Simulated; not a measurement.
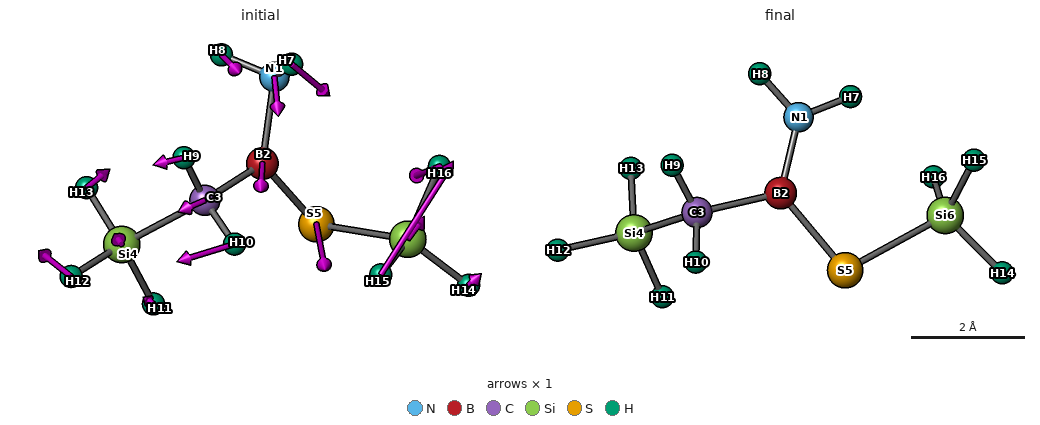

The structure of CH10BNSSi2 before (left) and after (right) a relaxation, at one scale. The purple arrows give the displacements, at their true length.

The picture is a ball-and-stick view, seen face on.

The run prepares the start of a later molecular dynamics calculation, from a guessed geometry.

Theory: RKS BLYP-D4/STO-3G. (no spin polarisation; force threshold 0.02 eV/Å; at most 40 steps)

Q: Summarise the run.

A: H15 moves most after the best rigid fit: 2.48 Å. Largest moves by element: H 2.48 Å, S 2.02 Å, B 1.00 Å, N 0.90 Å, C 0.63 Å, Si 0.59 Å. Some distances before and after: N1–B2 1.560 → 1.416 Å, B2–S5 1.876 → 1.802 Å, Si4–H11 1.523 → 1.455 Å, Si4–H13 1.502 → 1.456 Å. Among the angles between lasting bonds that change: B2–N1–H7 106.9° → 126.3°, B2–N1–H8 104.1° → 122.3°, B2–S5–Si6 92.6° → 102.7°. Among other motions, groups turn about B2–S5 by about 90°, B2–C3 by about 25°. Over 33 geometry steps the energy falls by 56.6 kcal/mol. Largest force component: 3.3 eV/Å at the start, 0.011 eV/Å at the end.

Limits of the set-up: STO-3G is a minimal basis, so the numbers are rough.

Run time: the BLYP-D4/STO-3G relaxation behind this (16 atoms in its input) took 3.8 min of wall time on one thread of Arm Neoverse N1, with a peak memory of 0.17 GiB. The command was `dft run input.yaml --threads 1 --pin off --max-ram 2048MiB --backend cpu --events-out ev --progress --plain --runs-dir out`. The host was shared, and the program was a development build.
